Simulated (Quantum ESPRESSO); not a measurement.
**Single-point calculation of NiSi2**

NiSi2 (3 atoms in the cell), computed with Kohn-Sham DFT of a periodic cell, PBE, SSSP 1.3 efficiency PBE, no spin polarisation (Quantum ESPRESSO 7.5).

The structure was built on a prototype by a generator; it need not be a known phase.

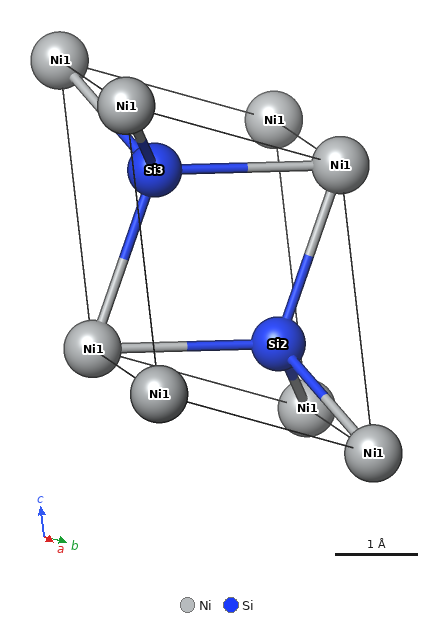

The structure (ball-and-stick view of the reduced cell, seen slightly off an axis; atoms are numbered from 1 in the order of the input). Near neighbours in the crystal (not all of them lie inside the picture): Ni has 8 Si at 2.32 Å; Si has 4 Ni at 2.32 Å.

The input:
```
&CONTROL
  calculation = 'scf'
  prefix = 'pwscf'
  outdir = './tmp'
  pseudo_dir = './pseudo'
  tprnfor = .true.
  tstress = .true.
  disk_io = 'nowf'
/
&SYSTEM
  ibrav = 0
  nat = 3
  ntyp = 2
  ecutwfc = 55
  ecutrho = 440
  nbnd = 20
  occupations = 'smearing'
  smearing = 'mp'
  degauss = 0.00734986
/
&ELECTRONS
  conv_thr = 6d-10
  electron_maxstep = 120
  mixing_beta = 0.5
/
ATOMIC_SPECIES
Ni    58.6934 ni_pbe_v1.4.uspp.F.UPF
Si    28.0850 Si.pbe-n-rrkjus_psl.1.0.0.UPF
CELL_PARAMETERS angstrom
   0.0000000000    2.6921988120    2.6652228720
   2.6921988120    0.0000000000    2.6652228720
   2.6921988120    2.6921988120    0.0000000000
ATOMIC_POSITIONS crystal
Ni     0.0000000000    0.0000000000    0.0000000000
Si     0.2500000000    0.2500000000    0.2500000000
Si     0.7500000000    0.7500000000    0.7500000000
K_POINTS automatic
16 16 16 0 0 0
```

Run as:
```bash
OMP_NUM_THREADS=1 pw.x -in pw.in > pw.out
```

The program's output:
```
This program is part of the open-source Quantum ESPRESSO suite
     for quantum simulation of materials; please cite
         "P. Giannozzi et al., J. Phys.:Condens. Matter 21 395502 (2009);
         "P. Giannozzi et al., J. Phys.:Condens. Matter 29 465901 (2017);
         "P. Giannozzi et al., J. Chem. Phys. 152 154105 (2020);
          URL
     in publications or presentations arising from this work. More details at

     Message from routine setup:
     using ibrav=0 with symmetry is DISCOURAGED, use correct ibrav instead

     G-vector sticks info
     --------------------
     sticks:   dense  smooth     PW     G-vecs:    dense   smooth      PW
     Sum        1557     769    241                40641    14303    2437

     Using Slab Decomposition

     bravais-lattice index     =            0
     lattice parameter (alat)  =       7.1589  a.u.
     unit-cell volume          =     260.7200 (a.u.)^3
     number of atoms/cell      =            3
     number of atomic types    =            2
     number of electrons       =        26.00
     number of Kohn-Sham states=           20
     kinetic-energy cutoff     =      55.0000  Ry
     charge density cutoff     =     440.0000  Ry
     scf convergence threshold =      6.0E-10
     mixing beta               =       0.5000
     number of iterations used =            8  plain     mixing
     Exchange-correlation= PBE
                           (   1   4   3   4   0   0   0)

     celldm(1)=   7.158882  celldm(2)=   0.000000  celldm(3)=   0.000000
     celldm(4)=   0.000000  celldm(5)=   0.000000  celldm(6)=   0.000000

     crystal axes: (cart. coord. in units of alat)
               a(1) = (   0.000000   0.710658   0.703537 )
               a(2) = (   0.710658   0.000000   0.703537 )
               a(3) = (   0.710658   0.710658   0.000000 )

     reciprocal axes: (cart. coord. in units 2 pi/alat)
               b(1) = ( -0.703573  0.703573  0.710694 )
               b(2) = (  0.703573 -0.703573  0.710694 )
               b(3) = (  0.703573  0.703573 -0.710694 )

     PseudoPot. # 1 for Ni read from file:
     ni_pbe_v1.4.uspp.F.UPF
     Pseudo is Ultrasoft + core correction, Zval = 18.0
     Generated by new atomic code, or converted to UPF format
     Using radial grid of  865 points,  6 beta functions with:
                l(1) =   0
                l(2) =   0
                l(3) =   1
                l(4) =   1
                l(5) =   2
                l(6) =   2
     Q(r) pseudized with 10 coefficients,  rinner =    0.980   0.980   0.980
                                                       0.980   0.980

     PseudoPot. # 2 for Si read from file:
     Si.pbe-n-rrkjus_psl.1.0.0.UPF
     Pseudo is Ultrasoft + core correction, Zval =  4.0
     Generated using "atomic" code by A. Dal Corso  v.5.1
     Using radial grid of 1141 points,  6 beta functions with:
                l(1) =   0
                l(2) =   0
                l(3) =   1
                l(4) =   1
                l(5) =   2
                l(6) =   2
     Q(r) pseudized with 0 coefficients

     atomic species   valence    mass     pseudopotential
     Ni               18.00    58.69340     Ni( 1.00)
     Si                4.00    28.08500     Si( 1.00)

     16 Sym. Ops., with inversion, found

   Cartesian axes

     site n.     atom                  positions (alat units)
         1        Ni     tau(   1) = (   0.0000000   0.0000000   0.0000000  )
         2        Si     tau(   2) = (   0.3553291   0.3553291   0.3517687  )
         3        Si     tau(   3) = (   1.0659873   1.0659873   1.0553061  )

     number of k points=   349  Methfessel-Paxton smearing, width (Ry)=  0.0073

     Number of k-points >= 100: set verbosity='high' to print them.

     Dense  grid:    40641 G-vectors     FFT dimensions: (  48,  48,  50)

     Smooth grid:    14303 G-vectors     FFT dimensions: (  36,  36,  36)

     Check: negative core charge=   -0.000004

     Initial potential from superposition of free atoms

     starting charge      23.9989, renormalised to      26.0000
     Starting wfcs are   21 randomized atomic wfcs

     Self-consistent Calculation

     iteration #  1     ecut=    55.00 Ry     beta= 0.50
     Davidson diagonalization with overlap
     ethr =  1.00E-02,  avg # of iterations =  6.9

     total energy              =    -338.06673553 Ry
     estimated scf accuracy    <      50.94534474 Ry

     iteration #  2     ecut=    55.00 Ry     beta= 0.50
     Davidson diagonalization with overlap
     ethr =  1.00E-02,  avg # of iterations =  3.0

     total energy              =    -365.46654138 Ry
     estimated scf accuracy    <      54.12925019 Ry

     iteration #  3     ecut=    55.00 Ry     beta= 0.50
     Davidson diagonalization with overlap
     ethr =  1.00E-02,  avg # of iterations =  2.2

     total energy              =    -365.69959139 Ry
     estimated scf accuracy    <      10.49678578 Ry

     iteration #  4     ecut=    55.00 Ry     beta= 0.50
     Davidson diagonalization with overlap
     ethr =  1.00E-02,  avg # of iterations =  2.2

     total energy              =    -366.51183427 Ry
     estimated scf accuracy    <       1.30148035 Ry

     iteration #  5     ecut=    55.00 Ry     beta= 0.50
     Davidson diagonalization with overlap
     ethr =  5.01E-03,  avg # of iterations =  1.2

     total energy              =    -365.77240326 Ry
     estimated scf accuracy    <       1.30520425 Ry

     iteration #  6     ecut=    55.00 Ry     beta= 0.50
     Davidson diagonalization with overlap
     ethr =  5.01E-03,  avg # of iterations =  2.2

     total energy              =    -366.41921754 Ry
     estimated scf accuracy    <       3.20082841 Ry

     iteration #  7     ecut=    55.00 Ry     beta= 0.50
     Davidson diagonalization with overlap
     ethr =  5.01E-03,  avg # of iterations =  1.0

     total energy              =    -366.10547511 Ry
     estimated scf accuracy    <       2.53502681 Ry

     iteration #  8     ecut=    55.00 Ry     beta= 0.50
     Davidson diagonalization with overlap
     ethr =  5.01E-03,  avg # of iterations =  1.1

     total energy              =    -366.23124128 Ry
     estimated scf accuracy    <       0.23220606 Ry

     iteration #  9     ecut=    55.00 Ry     beta= 0.50
     Davidson diagonalization with overlap
     ethr =  8.93E-04,  avg # of iterations =  1.6

     total energy              =    -366.12109648 Ry
     estimated scf accuracy    <       0.46559135 Ry

     iteration # 10     ecut=    55.00 Ry     beta= 0.50
     Davidson diagonalization with overlap
     ethr =  8.93E-04,  avg # of iterations =  2.0

     total energy              =    -366.19039025 Ry
     estimated scf accuracy    <       0.03526792 Ry

     iteration # 11     ecut=    55.00 Ry     beta= 0.50
     Davidson diagonalization with overlap
     ethr =  1.36E-04,  avg # of iterations =  2.0

     total energy              =    -366.19335309 Ry
     estimated scf accuracy    <       0.00563250 Ry

     iteration # 12     ecut=    55.00 Ry     beta= 0.50
     Davidson diagonalization with overlap
     ethr =  2.17E-05,  avg # of iterations =  2.6

     total energy              =    -366.18938916 Ry
     estimated scf accuracy    <       0.02019612 Ry

     iteration # 13     ecut=    55.00 Ry     beta= 0.50
     Davidson diagonalization with overlap
     ethr =  2.17E-05,  avg # of iterations =  2.0

     total energy              =    -366.19158112 Ry
     estimated scf accuracy    <       0.00010022 Ry

     iteration # 14     ecut=    55.00 Ry     beta= 0.50
     Davidson diagonalization with overlap
     ethr =  3.85E-07,  avg # of iterations =  3.5

     total energy              =    -366.19161744 Ry
     estimated scf accuracy    <       0.00014047 Ry

     iteration # 15     ecut=    55.00 Ry     beta= 0.50
     Davidson diagonalization with overlap
     ethr =  3.85E-07,  avg # of iterations =  1.0

     total energy              =    -366.19159438 Ry
     estimated scf accuracy    <       0.00013577 Ry

     iteration # 16     ecut=    55.00 Ry     beta= 0.50
     Davidson diagonalization with overlap
     ethr =  3.85E-07,  avg # of iterations =  1.0

     total energy              =    -366.19159985 Ry
     estimated scf accuracy    <       0.00001904 Ry

     iteration # 17     ecut=    55.00 Ry     beta= 0.50
     Davidson diagonalization with overlap
     ethr =  7.32E-08,  avg # of iterations =  1.0

     total energy              =    -366.19159834 Ry
     estimated scf accuracy    <       0.00001186 Ry

     iteration # 18     ecut=    55.00 Ry     beta= 0.50
     Davidson diagonalization with overlap
     ethr =  4.56E-08,  avg # of iterations =  1.2

     total energy              =    -366.19159861 Ry
     estimated scf accuracy    <       0.00000126 Ry

     iteration # 19     ecut=    55.00 Ry     beta= 0.50
     Davidson diagonalization with overlap
     ethr =  4.85E-09,  avg # of iterations =  2.1

     total energy              =    -366.19159885 Ry
     estimated scf accuracy    <       0.00000028 Ry

     iteration # 20     ecut=    55.00 Ry     beta= 0.50
     Davidson diagonalization with overlap
     ethr =  1.07E-09,  avg # of iterations =  1.3

     total energy              =    -366.19159883 Ry
     estimated scf accuracy    <       0.00000021 Ry

     iteration # 21     ecut=    55.00 Ry     beta= 0.50
     Davidson diagonalization with overlap
     ethr =  8.13E-10,  avg # of iterations =  1.0

     total energy              =    -366.19159882 Ry
     estimated scf accuracy    <       0.00000006 Ry

     iteration # 22     ecut=    55.00 Ry     beta= 0.50
     Davidson diagonalization with overlap
     ethr =  2.46E-10,  avg # of iterations =  1.9

     total energy              =    -366.19159883 Ry
     estimated scf accuracy    <          7.2E-10 Ry

     iteration # 23     ecut=    55.00 Ry     beta= 0.50
     Davidson diagonalization with overlap
     ethr =  2.77E-12,  avg # of iterations =  2.9

     total energy              =    -366.19159883 Ry
     estimated scf accuracy    <          6.4E-10 Ry

     iteration # 24     ecut=    55.00 Ry     beta= 0.50
     Davidson diagonalization with overlap
     ethr =  2.46E-12,  avg # of iterations =  2.0

     End of self-consistent calculation

     Number of k-points >= 100: set verbosity='high' to print the bands.

     the Fermi energy is    13.5771 ev

!    total energy              =    -366.19159883 Ry
     estimated scf accuracy    <          6.0E-11 Ry
     smearing contrib. (-TS)   =      -0.00000905 Ry
     internal energy E=F+TS    =    -366.19158978 Ry

     The total energy is F=E-TS. E is the sum of the following terms:
     one-electron contribution =    -288.41630762 Ry
     hartree contribution      =     157.52822680 Ry
     xc contribution           =     -48.13566516 Ry
     ewald contribution        =    -187.16784379 Ry

     convergence has been achieved in  24 iterations

     Forces acting on atoms (cartesian axes, Ry/au):

     atom    1 type  1   force =     0.00000000   -0.00000000   -0.00000000
     atom    2 type  2   force =     0.00000000    0.00000000   -0.00000000
     atom    3 type  2   force =     0.00000000    0.00000000   -0.00000000

     Total force =     0.000000     Total SCF correction =     0.000000

     Computing stress (Cartesian axis) and pressure

          total   stress  (Ry/bohr**3)                   (kbar)     P=       72.72
   0.00048391  -0.00000000   0.00000000           71.19       -0.00        0.00
  -0.00000000   0.00048391   0.00000000           -0.00       71.19        0.00
   0.00000000  -0.00000000   0.00051527            0.00       -0.00       75.80

=------------------------------------------------------------------------------=
   JOB DONE.
=------------------------------------------------------------------------------=
```

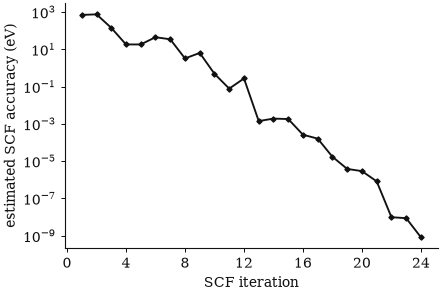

Convergence of the self-consistent field: estimated SCF accuracy against the iteration. The field takes 24 iterations in all.

Key numbers:

| quantity | value |
| --- | --- |
| outcome | converged |
| space group (tolerance 0.01 Å) | I4/mmm (139) |
| electrons treated | 26 |
| free energy | −4982.2905 eV |
| Fermi energy | 13.577 eV |
| gap on the k-point mesh | none (metallic) |
| pressure | 7.27 GPa |
| largest force (length of the vector) | under 0.001 eV/Å |
| hardware | 1 thread of AMD EPYC 7571, 64 GiB of memory available, shared host |
| wall time | 14 min |
| peak memory | 0.37 GiB |

The run has no spin polarisation, so a magnetic state may lie lower. The cell is under a pressure of 7.3 GPa at this level, so it is not at its equilibrium volume.
